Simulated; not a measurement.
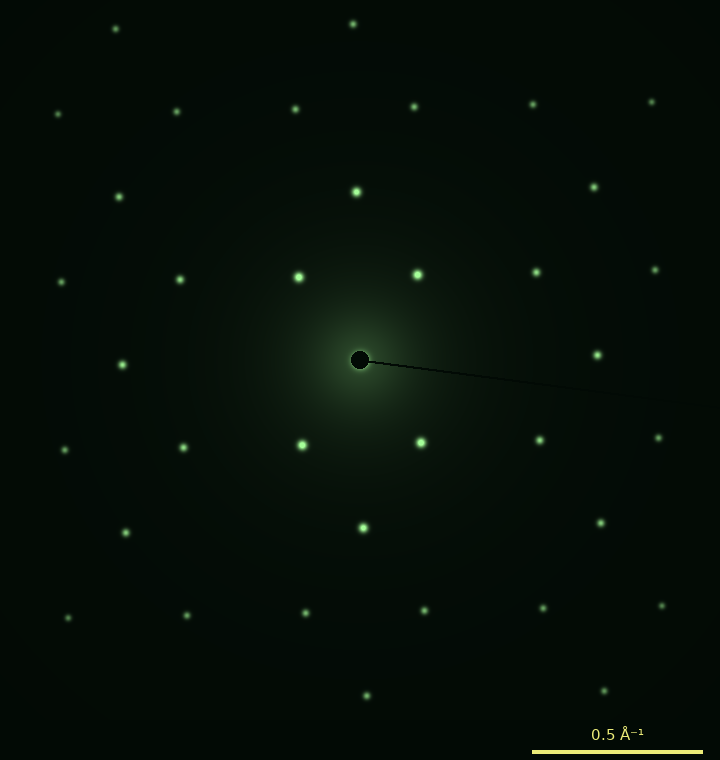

Kinematic zone-axis pattern, calculated for 200 keV electrons with B = 0.5 Å².

Phase: TiGe, space group F-43m (No. 216), a = 5.696 Å. Structure: coordinates from a relaxation with the program, DFT LDA, scalar-relativistic, plane waves, PAW; the starting structure was generated, so it need not be a known form of this composition.

Which low-index zone axis gives this pattern?

The spots form a centred rectangular net with both shortest vectors at d = 3.29 Å, 70.5° apart. They index as -1 1 -1 and -1 1 1, so the zone axis is [110] (or an equivalent direction of <110>).

Which reflections of this zone are missing, and why?

The lattice centring (F) removes all reflections that break h + k = 2n, h + l = 2n; reflections such as 0 0 2, 2 -2 -2, 2 -2 2 are allowed but too weak to see at this display level.

List the strongest reflections.

Strongest reflections with d > 1.01 Å, one of each family (|F|² from tabulated Gaussian fits of the electron scattering factors, times a small damping for the curvature of the Ewald sphere):

```json
{"hkl": "1 -1 1", "d (Å)": "3.288", "I (strongest = 100)": "100"}
{"hkl": "2 -2 0", "d (Å)": "2.014", "I (strongest = 100)": "80"}
{"hkl": "0 0 4", "d (Å)": "1.424", "I (strongest = 100)": "36"}
{"hkl": "1 -1 3", "d (Å)": "1.717", "I (strongest = 100)": "28"}
{"hkl": "2 -2 4", "d (Å)": "1.163", "I (strongest = 100)": "21"}
{"hkl": "3 -3 1", "d (Å)": "1.307", "I (strongest = 100)": "15"}
```

Time and hardware: a run of the LDA cell relaxation behind this (2 atoms in its input) took 18 s of wall time on one thread (processor not recorded). The program was a development build.
